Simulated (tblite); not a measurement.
# Geometry relaxation, with input and output: C3H4F2

System: C3H4F2.
Method: IPEA1-xTB, R-SCC (tblite 0.8.0).

The geometry comes from this level: GFN2-xTB.

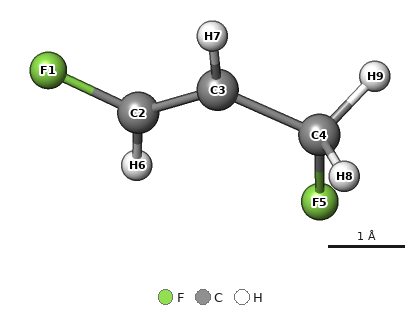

Figure 1. The starting structure (ball-and-stick view, seen at a tilt; atoms are numbered from 1 in the order of the input). Bond lengths as drawn: C–C 1.32 to 1.49 Å, C–F 1.34 to 1.37 Å and C–H 1.08 to 1.10 Å.

Input file (run.py)
```python
import json
import numpy as np
from ase.io.zmatrix import parse_zmatrix
from tblite.ase import TBLite
from ase.units import kcal, mol as mol_
from ase.units import Debye
from ase.optimize import FIRE2

mol = parse_zmatrix("""
F
C 1 1.339864
C 2 1.319019 1 121.49437
C 3 1.492241 2 123.48298 1 -179.94722
F 4 1.370142 3 111.91871 2 0.31888
H 2 1.079647 3 125.95315 4 -0.06155
H 3 1.07922 2 120.89942 6 179.96021
H 4 1.09757 5 106.89403 3 121.62199
H 4 1.097259 8 109.2577 5 -115.27299
""")
start = mol.get_positions()

mol.calc = TBLite(method="IPEA1-xTB", charge=0, verbosity=0)
opt = FIRE2(mol, trajectory="opt.traj", logfile="-")
done = opt.run(fmax=0.005, steps=500)
print("converged:", done, "after", opt.nsteps, "steps")
print(f"Potential energy: {mol.get_potential_energy() / (kcal / mol_):.6f} kcal/mol")
print(f"Dipole: {np.linalg.norm(mol.get_dipole_moment()) / Debye:.4f} D")
print("Charges:", np.round(mol.get_charges(), 4))
print("Final positions (angstrom):")
for a in mol:
    print(f"{a.symbol:<2} {a.x:12.6f} {a.y:12.6f} {a.z:12.6f}")
print(f"largest displacement {np.linalg.norm(mol.positions - start, axis=1).max():.4f} angstrom")
json.dump(dict(energy=mol.get_potential_energy(), forces=mol.get_forces().tolist(), dipole=mol.get_dipole_moment().tolist(), charges=mol.get_charges().tolist(),
               symbols=mol.get_chemical_symbols(), start=start.tolist(), final=mol.positions.tolist(), success=bool(done)), open("results.json", "w"))
```

Hardware: 1 thread of Arm Neoverse V2, 24 GiB of memory available, shared host.

Command:
```bash
python run.py
```

What the program printed
```
Step     Time          Energy          fmax
FIRE2:    0 17:26:12     -551.395818        0.522073
FIRE2:    1 17:26:12     -551.399548        0.153987
FIRE2:    2 17:26:12     -551.400120        0.263837
FIRE2:    3 17:26:12     -551.400730        0.170106
FIRE2:    4 17:26:12     -551.401231        0.144818
FIRE2:    5 17:26:12     -551.401689        0.121008
FIRE2:    6 17:26:12     -551.402076        0.106367
FIRE2:    7 17:26:12     -551.402497        0.103798
FIRE2:    8 17:26:12     -551.402958        0.080561
FIRE2:    9 17:26:12     -551.403350        0.061921
FIRE2:   10 17:26:12     -551.403626        0.050796
FIRE2:   11 17:26:12     -551.403832        0.039831
FIRE2:   12 17:26:12     -551.403948        0.020911
FIRE2:   13 17:26:12     -551.403987        0.025730
FIRE2:   14 17:26:12     -551.403986        0.021616
FIRE2:   15 17:26:12     -551.403987        0.019596
FIRE2:   16 17:26:12     -551.403989        0.018280
FIRE2:   17 17:26:12     -551.403992        0.017878
FIRE2:   18 17:26:12     -551.403994        0.017421
FIRE2:   19 17:26:12     -551.403996        0.016929
FIRE2:   20 17:26:12     -551.403999        0.016388
FIRE2:   21 17:26:12     -551.404001        0.015800
FIRE2:   22 17:26:12     -551.404004        0.015132
FIRE2:   23 17:26:12     -551.404007        0.014404
FIRE2:   24 17:26:12     -551.404009        0.013628
FIRE2:   25 17:26:12     -551.404012        0.012829
FIRE2:   26 17:26:12     -551.404015        0.012012
FIRE2:   27 17:26:12     -551.404018        0.011191
FIRE2:   28 17:26:12     -551.404021        0.010321
FIRE2:   29 17:26:12     -551.404023        0.009394
FIRE2:   30 17:26:12     -551.404026        0.008456
FIRE2:   31 17:26:12     -551.404028        0.007514
FIRE2:   32 17:26:12     -551.404030        0.006571
FIRE2:   33 17:26:12     -551.404032        0.005645
FIRE2:   34 17:26:12     -551.404034        0.004768
converged: True after 34 steps
Potential energy: -12715.679202 kcal/mol
Dipole: 2.8032 D
Charges: [-0.1856  0.0876 -0.0277  0.0884 -0.2106  0.063   0.0605  0.0622  0.0621]
Final positions (angstrom):
F      0.006291    -0.001269     0.000418
C      1.347166    -0.007625    -0.000569
C      2.029408     1.123442     0.000035
C      3.517986     1.188013    -0.001368
F      4.056148    -0.083349    -0.008735
H      1.743760    -1.009248    -0.001847
H      1.530443     2.084001     0.001474
H      3.902992     1.693281     0.889867
H      3.900652     1.702686    -0.888188
largest displacement 0.0207 angstrom
```

Trajectory as extended XYZ (Å, eV, eV/Å), 12 of the 35 frames kept, from step=0 to step=34
```
9
Properties=species:S:1:pos:R:3:forces:R:3 step=0 energy=-551.39582
F     0.0000    0.0000    0.0000    0.0310   0.0014   0.0025
C     1.3399    0.0000    0.0000    0.1277  -0.2690  -0.0076
C     2.0289    1.1247    0.0000    0.0502  -0.1290   0.0050
C     3.5203    1.1765   -0.0011   -0.0809   0.5158   0.0031
F     4.0755   -0.0761   -0.0093   -0.0436  -0.3323   0.0035
H     1.7539   -0.9971   -0.0017   -0.1395   0.0242   0.0021
H     1.5288    2.0811    0.0012    0.0226   0.1741   0.0004
H     3.8953    1.6858    0.8959    0.0125   0.0025  -0.1356
H     3.8922    1.6950   -0.8938    0.0200   0.0124   0.1267
9
Properties=species:S:1:pos:R:3:forces:R:3 step=3 energy=-551.40073
F     0.0014   -0.0001    0.0001    0.0624  -0.0116   0.0017
C     1.3426   -0.0046   -0.0002    0.0083   0.0329  -0.0041
C     2.0292    1.1226    0.0001   -0.0375   0.0634   0.0021
C     3.5184    1.1857   -0.0011   -0.0154  -0.1269  -0.0050
F     4.0731   -0.0823   -0.0092   -0.1552   0.0668   0.0040
H     1.7508   -0.9986   -0.0017   -0.0381  -0.1658   0.0008
H     1.5300    2.0843    0.0012    0.0542  -0.0214   0.0007
H     3.8962    1.6867    0.8933    0.0593   0.0794   0.0110
H     3.8932    1.6961   -0.8914    0.0620   0.0833  -0.0112
9
Properties=species:S:1:pos:R:3:forces:R:3 step=6 energy=-551.40208
F     0.0027   -0.0003    0.0001    0.0189  -0.0099   0.0015
C     1.3431   -0.0044   -0.0003    0.0527  -0.0664  -0.0029
C     2.0286    1.1236    0.0002    0.0210  -0.0317   0.0003
C     3.5181    1.1837   -0.0012    0.0037   0.0841  -0.0001
F     4.0696   -0.0812   -0.0091   -0.0995  -0.0375   0.0022
H     1.7497   -1.0020   -0.0017   -0.0624  -0.0387   0.0004
H     1.5311    2.0842    0.0012    0.0133   0.0412   0.0009
H     3.8975    1.6884    0.8932    0.0246   0.0282  -0.0458
H     3.8946    1.6979   -0.8914    0.0276   0.0307   0.0436
9
Properties=species:S:1:pos:R:3:forces:R:3 step=9 energy=-551.40335
F     0.0041   -0.0009    0.0002    0.0217  -0.0081   0.0010
C     1.3450   -0.0063   -0.0004    0.0101  -0.0008  -0.0009
C     2.0290    1.1232    0.0002    0.0021   0.0076  -0.0011
C     3.5180    1.1856   -0.0013   -0.0097   0.0250  -0.0006
F     4.0643   -0.0820   -0.0089   -0.0589  -0.0190   0.0009
H     1.7470   -1.0052   -0.0016   -0.0271  -0.0422  -0.0003
H     1.5321    2.0853    0.0013    0.0104  -0.0144   0.0010
H     3.8990    1.6903    0.8917    0.0250   0.0262  -0.0120
H     3.8963    1.6999   -0.8899    0.0265   0.0257   0.0121
9
Properties=species:S:1:pos:R:3:forces:R:3 step=12 energy=-551.40395
F     0.0059   -0.0015    0.0003   -0.0029   0.0009   0.0006
C     1.3466   -0.0074   -0.0006    0.0086  -0.0135   0.0003
C     2.0293    1.1233    0.0001    0.0071  -0.0129  -0.0010
C     3.5176    1.1873   -0.0014    0.0139   0.0109   0.0005
F     4.0582   -0.0830   -0.0088   -0.0168  -0.0007   0.0001
H     1.7442   -1.0090   -0.0017   -0.0074   0.0099  -0.0008
H     1.5329    2.0850    0.0014   -0.0206   0.0036   0.0007
H     3.9014    1.6928    0.8904    0.0084   0.0016  -0.0079
H     3.8988    1.7024   -0.8887    0.0097   0.0002   0.0076
9
Properties=species:S:1:pos:R:3:forces:R:3 step=15 energy=-551.40399
F     0.0062   -0.0016    0.0003   -0.0024   0.0024   0.0006
C     1.3470   -0.0077   -0.0006   -0.0008  -0.0028   0.0002
C     2.0294    1.1232    0.0001    0.0048  -0.0018  -0.0006
C     3.5178    1.1875   -0.0014    0.0056   0.0188   0.0002
F     4.0568   -0.0831   -0.0088   -0.0010  -0.0087   0.0001
H     1.7436   -1.0095   -0.0017    0.0012   0.0049  -0.0009
H     1.5326    2.0848    0.0014   -0.0182  -0.0038   0.0005
H     3.9020    1.6934    0.8901    0.0049  -0.0037  -0.0067
H     3.8995    1.7029   -0.8884    0.0061  -0.0051   0.0066
9
Properties=species:S:1:pos:R:3:forces:R:3 step=19 energy=-551.40400
F     0.0062   -0.0016    0.0003   -0.0009   0.0024   0.0006
C     1.3470   -0.0077   -0.0006    0.0003   0.0013   0.0002
C     2.0294    1.1232    0.0001    0.0007   0.0010  -0.0005
C     3.5179    1.1877   -0.0014    0.0019   0.0049   0.0000
F     4.0567   -0.0832   -0.0088   -0.0026  -0.0026   0.0002
H     1.7436   -1.0094   -0.0017    0.0016   0.0020  -0.0008
H     1.5324    2.0848    0.0014   -0.0157  -0.0064   0.0005
H     3.9021    1.6933    0.8900    0.0068  -0.0007  -0.0019
H     3.8996    1.7029   -0.8883    0.0079  -0.0019   0.0017
9
Properties=species:S:1:pos:R:3:forces:R:3 step=22 energy=-551.40400
F     0.0062   -0.0016    0.0003    0.0005   0.0024   0.0006
C     1.3470   -0.0077   -0.0006    0.0007   0.0020   0.0001
C     2.0295    1.1232    0.0001   -0.0011   0.0026  -0.0004
C     3.5179    1.1878   -0.0014    0.0001  -0.0024  -0.0001
F     4.0567   -0.0833   -0.0088   -0.0036   0.0008   0.0003
H     1.7436   -1.0094   -0.0017    0.0014   0.0009  -0.0008
H     1.5321    2.0847    0.0014   -0.0135  -0.0069   0.0004
H     3.9022    1.6933    0.8900    0.0072   0.0008   0.0005
H     3.8997    1.7028   -0.8883    0.0083  -0.0003  -0.0007
9
Properties=species:S:1:pos:R:3:forces:R:3 step=25 energy=-551.40401
F     0.0062   -0.0015    0.0003    0.0012   0.0022   0.0006
C     1.3470   -0.0077   -0.0006    0.0008   0.0006   0.0000
C     2.0295    1.1233    0.0001   -0.0008   0.0017  -0.0003
C     3.5179    1.1879   -0.0014    0.0006  -0.0006  -0.0001
F     4.0566   -0.0833   -0.0088   -0.0037   0.0004   0.0004
H     1.7436   -1.0093   -0.0017    0.0009   0.0011  -0.0008
H     1.5318    2.0845    0.0014   -0.0119  -0.0049   0.0004
H     3.9024    1.6933    0.8900    0.0059   0.0002  -0.0003
H     3.8999    1.7028   -0.8883    0.0069  -0.0007   0.0001
9
Properties=species:S:1:pos:R:3:forces:R:3 step=28 energy=-551.40402
F     0.0062   -0.0014    0.0004    0.0010   0.0017   0.0006
C     1.3471   -0.0077   -0.0006    0.0012   0.0001  -0.0001
C     2.0294    1.1233    0.0001    0.0001   0.0008  -0.0002
C     3.5179    1.1879   -0.0014    0.0009   0.0029  -0.0001
F     4.0565   -0.0833   -0.0088   -0.0032  -0.0012   0.0005
H     1.7437   -1.0093   -0.0018    0.0007   0.0008  -0.0007
H     1.5314    2.0843    0.0014   -0.0099  -0.0029   0.0004
H     3.9026    1.6933    0.8900    0.0042  -0.0006  -0.0014
H     3.9001    1.7028   -0.8882    0.0051  -0.0014   0.0011
9
Properties=species:S:1:pos:R:3:forces:R:3 step=31 energy=-551.40403
F     0.0062   -0.0014    0.0004    0.0010   0.0012   0.0006
C     1.3471   -0.0076   -0.0006    0.0014   0.0004  -0.0002
C     2.0294    1.1234    0.0001   -0.0001   0.0015  -0.0001
C     3.5180    1.1879   -0.0014    0.0000   0.0013  -0.0001
F     4.0564   -0.0833   -0.0088   -0.0032  -0.0008   0.0005
H     1.7437   -1.0093   -0.0018    0.0007  -0.0002  -0.0007
H     1.5309    2.0842    0.0014   -0.0071  -0.0025   0.0004
H     3.9028    1.6933    0.8899    0.0033  -0.0002  -0.0007
H     3.9004    1.7027   -0.8882    0.0040  -0.0008   0.0003
9
Properties=species:S:1:pos:R:3:forces:R:3 step=34 energy=-551.40403
F     0.0063   -0.0013    0.0004    0.0012   0.0006   0.0005
C     1.3472   -0.0076   -0.0006    0.0013   0.0001  -0.0002
C     2.0294    1.1234    0.0000   -0.0003   0.0009  -0.0001
C     3.5180    1.1880   -0.0014    0.0001   0.0004  -0.0001
F     4.0561   -0.0833   -0.0087   -0.0031  -0.0004   0.0006
H     1.7438   -1.0092   -0.0019    0.0006   0.0000  -0.0007
H     1.5304    2.0840    0.0015   -0.0046  -0.0012   0.0003
H     3.9030    1.6933    0.8899    0.0021   0.0001  -0.0003
H     3.9007    1.7027   -0.8882    0.0027  -0.0005  -0.0001
```

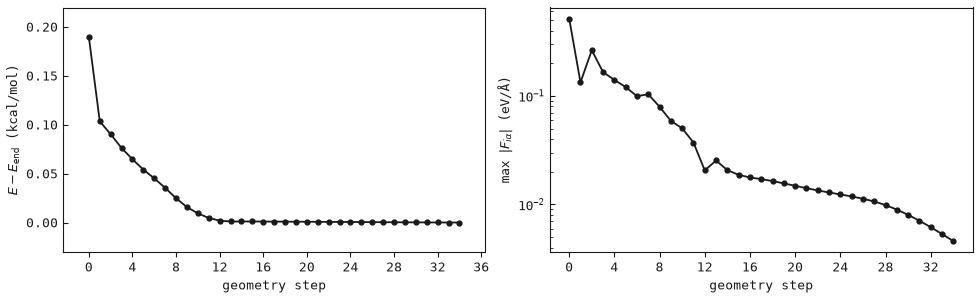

Figure 2. Progress of the relaxation, step by step (steps are counted from 0).

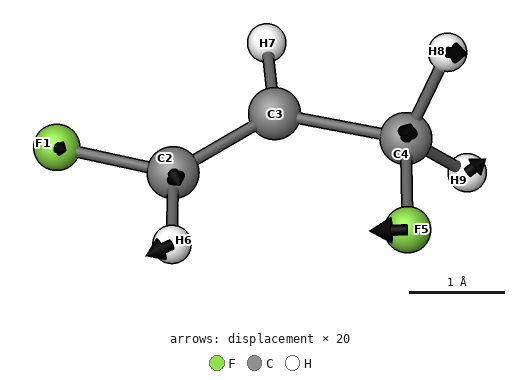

Figure 3. The starting structure with the displacements as black arrows, magnified 20 times (ball-and-stick view, seen at a tilt). The two geometries are laid on each other by the best rigid fit. The atom that moves furthest after the best rigid fit is F5 (0.021 Å). By element the largest moves are F 0.021 Å, H 0.016 Å, C 0.012 Å. Among the contacts that change: C4–F5 1.370 → 1.381 Å. The energy falls by 0.19 kcal/mol in 34 geometry steps. The largest force component goes from 0.52 to 0.0046 eV/Å. (Atoms are counted from 1 in the order of the input.)

Results in brief

```json
{"quantity": "outcome", "value": "converged"}
{"quantity": "total energy", "value": "−20.263724 hartree"}
{"quantity": "largest force", "value": "0.005 eV/Å"}
{"quantity": "dipole moment", "value": "2.80 D"}
{"quantity": "wall time", "value": "0.72 s"}
{"quantity": "peak memory", "value": "0.1 GiB"}
```
